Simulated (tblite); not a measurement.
**Run report: C5H8Sn, geometry relaxation**

The run: geometry relaxation of C5H8Sn. Method and program: GFN2-xTB geometry optimisation, gas phase (tblite 0.8.0).

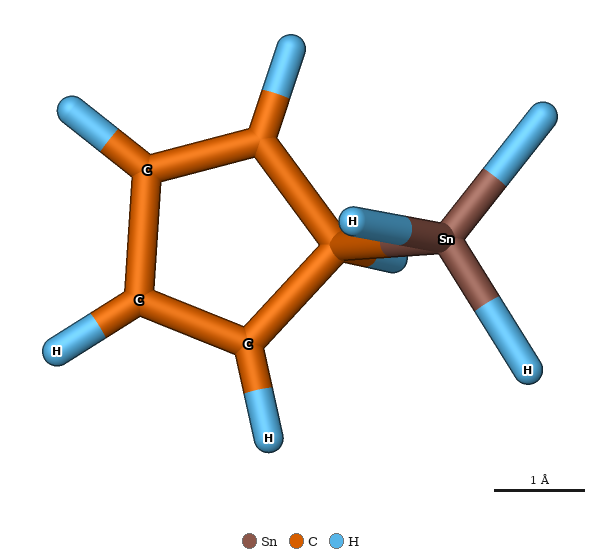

Fig. 1: The input geometry (stick view, seen at a tilt). Sticks mark near contacts.

### Input
```
{"job": {"xc": "GFN2-xTB", "basis": "xTB", "kind": "relax"}, "charge": 0, "multiplicity": 1}
Sn     2.025600     0.589700    -0.257100
C      0.138000    -0.369700    -0.660100
C     -0.954600     0.623000    -0.695400
C     -1.840200     0.400800     0.255900
C     -1.405000    -0.763500     1.034200
C     -0.275700    -1.212200     0.511700
H      3.268000    -0.616700    -0.084300
H      2.413300     1.666300    -1.581900
H      1.886600     1.514800     1.224500
H      0.174200    -0.977200    -1.578200
H     -1.049700     1.430500    -1.418000
H     -2.736700     0.971900     0.448800
H     -1.921100    -1.190300     1.887200
H      0.276900    -2.067900     0.890500
```

The first line tells a small driver script what to run in tblite; the rest is the geometry in Å.

Machine: 1 CPU thread, shared host.

Launch command:
```bash
OMP_NUM_THREADS=1 python <driver script> task.json out
```

### Log
```
step      E/eV     max force
  0    -457.15333    1.769
  1    -457.21690    1.284
  2    -457.25390    0.520
  3    -457.28509    0.371
  4    -457.30602    0.480
  5    -457.32658    0.526
  6    -457.33846    0.346
  7    -457.34314    0.151
  8    -457.34441    0.138
  9    -457.34574    0.103
 10    -457.34756    0.132
 11    -457.34895    0.122
 12    -457.35071    0.125
 13    -457.35245    0.121
 14    -457.35399    0.096
 15    -457.35488    0.065
 16    -457.35537    0.058
 17    -457.35578    0.064
 18    -457.35634    0.072
 19    -457.35697    0.074
 20    -457.35748    0.055
 21    -457.35779    0.039
 22    -457.35802    0.039
 23    -457.35831    0.044
 24    -457.35866    0.051
 25    -457.35910    0.077
 26    -457.35966    0.092
 27    -457.36033    0.084
 28    -457.36106    0.062
 29    -457.36171    0.060
 30    -457.36225    0.052
 31    -457.36278    0.068
 32    -457.36331    0.062
 33    -457.36374    0.048
 34    -457.36405    0.040
 35    -457.36431    0.040
 36    -457.36464    0.055
 37    -457.36504    0.060
 38    -457.36544    0.052
 39    -457.36571    0.047
 40    -457.36587    0.044
 41    -457.36598    0.039
 42    -457.36608    0.041
 43    -457.36614    0.028
 44    -457.36619    0.023
 45    -457.36624    0.020
 46    -457.36628    0.018
 47    -457.36631    0.014
 48    -457.36633    0.009
 49    -457.36634    0.008
 50    -457.36635    0.010
 51    -457.36636    0.010
 52    -457.36636    0.008
 53    -457.36637    0.005
 54    -457.36637    0.002
```

### Trajectory as extended XYZ (Å, eV, eV/Å), 12 frames, from step=0 to step=54
```
14
Properties=species:S:1:pos:R:3:forces:R:3 step=0 energy=-457.15333
Sn    2.0256    0.5897   -0.2571    0.4580   0.3830   0.1800
C     0.1380   -0.3697   -0.6601   -0.7460  -0.7540   0.2940
C    -0.9546    0.6230   -0.6954    0.4040   0.8210  -1.3070
C    -1.8402    0.4008    0.2559   -0.6720  -0.7330   1.4630
C    -1.4050   -0.7635    1.0342   -1.0430   0.8000   0.1560
C    -0.2757   -1.2122    0.5117    1.1450  -0.5520  -0.3510
H     3.2680   -0.6167   -0.0843   -0.2790   0.4080  -0.0450
H     2.4133    1.6663   -1.5819   -0.0320  -0.3340   0.4680
H     1.8866    1.5148    1.2245    0.1290  -0.3470  -0.5920
H     0.1742   -0.9772   -1.5782    0.2420   0.3160   0.2550
H    -1.0497    1.4305   -1.4180    0.2610  -0.3550   0.0480
H    -2.7367    0.9719    0.4488    0.1270  -0.1220   0.0290
H    -1.9211   -1.1903    1.8872    0.0390   0.2270  -0.2540
H     0.2769   -2.0679    0.8905   -0.0330   0.2420  -0.3450
14
Properties=species:S:1:pos:R:3:forces:R:3 step=4 energy=-457.30602
Sn    2.0399    0.6077   -0.2469   -0.3510  -0.2470  -0.1160
C     0.0997   -0.3910   -0.6460    0.3140   0.2660  -0.0310
C    -0.9697    0.6261   -0.7029    0.2060   0.1270  -0.4140
C    -1.8426    0.3928    0.2826   -0.2910   0.0980   0.1810
C    -1.4113   -0.7499    1.0353   -0.2210   0.0510   0.2230
C    -0.2720   -1.2178    0.5132    0.1900  -0.2000  -0.0920
H     3.2441   -0.5761   -0.0881   -0.0760   0.2260  -0.0110
H     2.4130    1.6367   -1.5383    0.0520  -0.0900   0.1820
H     1.9009    1.4856    1.1726    0.1040  -0.0220  -0.0940
H     0.2014   -0.9580   -1.5684    0.1550   0.0360  -0.0240
H    -1.0292    1.4184   -1.4365    0.0700  -0.2450   0.0410
H    -2.7354    0.9631    0.4610   -0.0610  -0.0140   0.1610
H    -1.9261   -1.1717    1.8760   -0.1260   0.0520   0.1270
H     0.2866   -2.0663    0.8644    0.0340  -0.0390  -0.1330
14
Properties=species:S:1:pos:R:3:forces:R:3 step=9 energy=-457.34574
Sn    2.0061    0.5893   -0.2527    0.0390   0.0710   0.0640
C     0.1048   -0.3833   -0.6432   -0.0930  -0.0360  -0.0190
C    -0.9732    0.6225   -0.7096   -0.0030   0.0230  -0.0360
C    -1.8461    0.3992    0.2875   -0.0300   0.0020   0.0340
C    -1.4131   -0.7452    1.0447    0.0150  -0.0100  -0.0040
C    -0.2750   -1.2221    0.5095   -0.0510  -0.0230   0.0320
H     3.2285   -0.5343   -0.0912    0.0230   0.0010  -0.0030
H     2.4211    1.6159   -1.5015    0.0180   0.0020  -0.0020
H     1.9208    1.4751    1.1455    0.0260   0.0280   0.0290
H     0.2347   -0.9436   -1.5666    0.0360  -0.0140  -0.0390
H    -1.0161    1.3953   -1.4560   -0.0340  -0.0500  -0.0350
H    -2.7435    0.9600    0.4887    0.0620  -0.0160   0.0310
H    -1.9432   -1.1549    1.8878    0.0280   0.0540  -0.0090
H     0.2936   -2.0744    0.8350   -0.0360  -0.0310  -0.0430
14
Properties=species:S:1:pos:R:3:forces:R:3 step=14 energy=-457.35399
Sn    1.9975    0.6005   -0.2328    0.0010  -0.0300  -0.0210
C     0.0876   -0.3958   -0.6541    0.0740  -0.0140   0.0150
C    -0.9827    0.6156   -0.7195   -0.0320  -0.0890   0.0160
C    -1.8436    0.4025    0.2929    0.0600   0.0090  -0.0190
C    -1.4135   -0.7411    1.0488    0.0700  -0.0040  -0.0180
C    -0.2881   -1.2344    0.5005    0.0020   0.0170  -0.0650
H     3.2363   -0.5198   -0.0923   -0.0310   0.0150   0.0210
H     2.4343    1.6143   -1.4929   -0.0250   0.0040   0.0250
H     1.9412    1.4959    1.1657   -0.0080   0.0110   0.0180
H     0.2613   -0.9433   -1.5800   -0.0310   0.0180   0.0330
H    -1.0343    1.3662   -1.4855   -0.0390   0.0230  -0.0200
H    -2.7303    0.9641    0.5198   -0.0280   0.0800  -0.0170
H    -1.9412   -1.1269    1.9024    0.0280  -0.0210   0.0270
H     0.2745   -2.0982    0.8049   -0.0410  -0.0200   0.0060
14
Properties=species:S:1:pos:R:3:forces:R:3 step=19 energy=-457.35697
Sn    1.9945    0.6015   -0.2274   -0.0160   0.0300   0.0250
C     0.0910   -0.3993   -0.6574   -0.0320   0.0200  -0.0410
C    -0.9865    0.6052   -0.7267    0.0280   0.0640  -0.0230
C    -1.8374    0.4061    0.2952   -0.0180   0.0200   0.0150
C    -1.4038   -0.7376    1.0502   -0.0480   0.0220   0.0310
C    -0.2882   -1.2386    0.4921    0.0160  -0.0180   0.0340
H     3.2315   -0.5148   -0.0850   -0.0030  -0.0140   0.0210
H     2.4299    1.6168   -1.4846   -0.0190   0.0110   0.0090
H     1.9433    1.5022    1.1735   -0.0220  -0.0280  -0.0290
H     0.2627   -0.9432   -1.5824    0.0170  -0.0320  -0.0460
H    -1.0509    1.3562   -1.4940    0.0110  -0.0280   0.0050
H    -2.7199    0.9810    0.5195    0.0430  -0.0150  -0.0090
H    -1.9248   -1.1241    1.9081    0.0190  -0.0090   0.0170
H     0.2578   -2.1119    0.7967    0.0230  -0.0220  -0.0070
14
Properties=species:S:1:pos:R:3:forces:R:3 step=24 energy=-457.35866
Sn    1.9862    0.6033   -0.2221    0.0000  -0.0350  -0.0260
C     0.0872   -0.4049   -0.6672   -0.0010  -0.0270   0.0190
C    -0.9838    0.6060   -0.7304   -0.0140  -0.0420   0.0070
C    -1.8293    0.4120    0.2985    0.0210  -0.0080   0.0000
C    -1.3989   -0.7326    1.0549    0.0460  -0.0030  -0.0210
C    -0.2880   -1.2408    0.4893   -0.0180   0.0010  -0.0280
H     3.2247   -0.5131   -0.0727   -0.0110   0.0020   0.0100
H     2.4206    1.6227   -1.4750   -0.0080   0.0120  -0.0020
H     1.9357    1.5005    1.1745   -0.0390   0.0050   0.0270
H     0.2678   -0.9491   -1.5929   -0.0160   0.0130   0.0250
H    -1.0581    1.3470   -1.5052    0.0230   0.0060   0.0000
H    -2.7065    0.9933    0.5207    0.0030   0.0030   0.0250
H    -1.9097   -1.1220    1.9189    0.0100   0.0410  -0.0220
H     0.2514   -2.1227    0.7863    0.0050   0.0330  -0.0120
14
Properties=species:S:1:pos:R:3:forces:R:3 step=29 energy=-457.36171
Sn    1.9690    0.5971   -0.2197   -0.0180   0.0370   0.0350
C     0.0806   -0.4227   -0.6867    0.0110   0.0260  -0.0180
C    -0.9806    0.5964   -0.7425    0.0050   0.0230  -0.0250
C    -1.8064    0.4250    0.3065   -0.0290  -0.0160  -0.0330
C    -1.3769   -0.7206    1.0598   -0.0220   0.0010  -0.0050
C    -0.2892   -1.2505    0.4716    0.0500  -0.0010   0.0340
H     3.2061   -0.5156   -0.0395    0.0200   0.0080  -0.0230
H     2.3930    1.6431   -1.4582    0.0200  -0.0280   0.0060
H     1.8871    1.4900    1.1843   -0.0410  -0.0280  -0.0170
H     0.2675   -0.9632   -1.6107   -0.0150  -0.0080  -0.0250
H    -1.0528    1.3313   -1.5234   -0.0090   0.0130   0.0090
H    -2.6749    1.0162    0.5384    0.0260   0.0040   0.0280
H    -1.8759   -1.0968    1.9352   -0.0040   0.0230   0.0090
H     0.2526   -2.1302    0.7627    0.0080  -0.0530   0.0250
14
Properties=species:S:1:pos:R:3:forces:R:3 step=34 energy=-457.36405
Sn    1.9547    0.5967   -0.2139    0.0080  -0.0200  -0.0140
C     0.0793   -0.4328   -0.7025   -0.0130  -0.0080  -0.0010
C    -0.9778    0.5915   -0.7546    0.0020  -0.0030   0.0100
C    -1.7939    0.4278    0.3037    0.0260   0.0120   0.0220
C    -1.3613   -0.7146    1.0592    0.0050   0.0050   0.0090
C    -0.2795   -1.2546    0.4663   -0.0320   0.0010  -0.0150
H     3.1969   -0.5119   -0.0241    0.0060   0.0330  -0.0220
H     2.3806    1.6488   -1.4448    0.0330  -0.0130   0.0030
H     1.8345    1.4754    1.1909   -0.0320  -0.0020   0.0160
H     0.2609   -0.9741   -1.6276    0.0070  -0.0010   0.0060
H    -1.0503    1.3280   -1.5344   -0.0120  -0.0090   0.0090
H    -2.6460    1.0334    0.5590    0.0090  -0.0120  -0.0200
H    -1.8531   -1.0709    1.9471    0.0080  -0.0140  -0.0030
H     0.2544   -2.1431    0.7534   -0.0170   0.0310   0.0010
14
Properties=species:S:1:pos:R:3:forces:R:3 step=39 energy=-457.36571
Sn    1.9425    0.5935   -0.2105   -0.0120   0.0130   0.0030
C     0.0747   -0.4437   -0.7165    0.0000  -0.0050   0.0080
C    -0.9746    0.5875   -0.7613   -0.0080   0.0000   0.0080
C    -1.7762    0.4364    0.3098   -0.0230   0.0090  -0.0010
C    -1.3483   -0.7067    1.0638    0.0080   0.0070   0.0010
C    -0.2812   -1.2589    0.4567    0.0080  -0.0090   0.0050
H     3.1965   -0.4955   -0.0217    0.0330  -0.0130   0.0070
H     2.3872    1.6466   -1.4317    0.0150   0.0150  -0.0070
H     1.7808    1.4612    1.1997   -0.0090  -0.0150  -0.0170
H     0.2598   -0.9838   -1.6409   -0.0020   0.0000   0.0050
H    -1.0567    1.3209   -1.5423    0.0030  -0.0010  -0.0100
H    -2.6218    1.0469    0.5682   -0.0330   0.0340   0.0030
H    -1.8315   -1.0573    1.9584    0.0030  -0.0080   0.0000
H     0.2481   -2.1475    0.7463    0.0160  -0.0260  -0.0050
14
Properties=species:S:1:pos:R:3:forces:R:3 step=44 energy=-457.36619
Sn    1.9415    0.5924   -0.2125    0.0090  -0.0010  -0.0040
C     0.0733   -0.4457   -0.7174   -0.0030   0.0120  -0.0030
C    -0.9753    0.5874   -0.7607   -0.0010   0.0000  -0.0060
C    -1.7765    0.4392    0.3115    0.0010  -0.0040  -0.0020
C    -1.3457   -0.7045    1.0652   -0.0130   0.0000   0.0030
C    -0.2805   -1.2601    0.4567   -0.0020   0.0070   0.0040
H     3.2026   -0.4926   -0.0209    0.0060   0.0020   0.0070
H     2.3931    1.6487   -1.4306    0.0040   0.0090   0.0020
H     1.7651    1.4546    1.1985    0.0010  -0.0050  -0.0080
H     0.2576   -0.9858   -1.6418   -0.0080   0.0000   0.0020
H    -1.0563    1.3197   -1.5437    0.0000  -0.0130   0.0050
H    -2.6220    1.0534    0.5688    0.0180  -0.0140   0.0010
H    -1.8272   -1.0573    1.9599   -0.0020   0.0020   0.0040
H     0.2496   -2.1498    0.7448   -0.0100   0.0050  -0.0070
14
Properties=species:S:1:pos:R:3:forces:R:3 step=49 energy=-457.36634
Sn    1.9425    0.5916   -0.2141    0.0020  -0.0040  -0.0040
C     0.0726   -0.4458   -0.7183    0.0010  -0.0060   0.0000
C    -0.9759    0.5865   -0.7616    0.0030   0.0020   0.0030
C    -1.7755    0.4394    0.3119    0.0030   0.0020   0.0010
C    -1.3454   -0.7039    1.0663    0.0060   0.0010  -0.0020
C    -0.2807   -1.2593    0.4567    0.0000  -0.0030  -0.0020
H     3.2061   -0.4905   -0.0177   -0.0010   0.0040   0.0030
H     2.3960    1.6523   -1.4285    0.0020   0.0020   0.0040
H     1.7591    1.4512    1.1969    0.0030   0.0010   0.0000
H     0.2550   -0.9869   -1.6424   -0.0040  -0.0040  -0.0010
H    -1.0573    1.3166   -1.5458   -0.0050   0.0050  -0.0030
H    -2.6187    1.0548    0.5708   -0.0060  -0.0010   0.0020
H    -1.8254   -1.0555    1.9624   -0.0020   0.0030  -0.0040
H     0.2472   -2.1510    0.7414    0.0000  -0.0020   0.0040
14
Properties=species:S:1:pos:R:3:forces:R:3 step=54 energy=-457.36637
Sn    1.9429    0.5911   -0.2152   -0.0020   0.0000   0.0010
C     0.0725   -0.4464   -0.7188   -0.0010   0.0000  -0.0020
C    -0.9755    0.5869   -0.7615   -0.0020  -0.0010  -0.0010
C    -1.7748    0.4399    0.3122    0.0000   0.0000   0.0010
C    -1.3446   -0.7034    1.0663   -0.0010   0.0000   0.0000
C    -0.2808   -1.2598    0.4564    0.0010   0.0010   0.0000
H     3.2072   -0.4894   -0.0163    0.0010   0.0000   0.0000
H     2.3973    1.6539   -1.4273    0.0010   0.0000   0.0010
H     1.7587    1.4504    1.1958    0.0010   0.0000   0.0000
H     0.2531   -0.9881   -1.6428   -0.0010  -0.0010  -0.0020
H    -1.0588    1.3166   -1.5462    0.0020   0.0000   0.0010
H    -2.6190    1.0541    0.5713    0.0000   0.0000  -0.0010
H    -1.8256   -1.0546    1.9620    0.0000   0.0000   0.0000
H     0.2466   -2.1518    0.7416    0.0000   0.0010   0.0000
```

### Summary

```csv
quantity,value
outcome,converged
total energy,−457.3664 eV
peak memory,0.18 GiB
```

Timing: the GFN2-xTB geometry optimisation behind this (14 atoms in its input) took 0.26 s on one thread of Arm Neoverse V2. The machine was shared with other jobs.
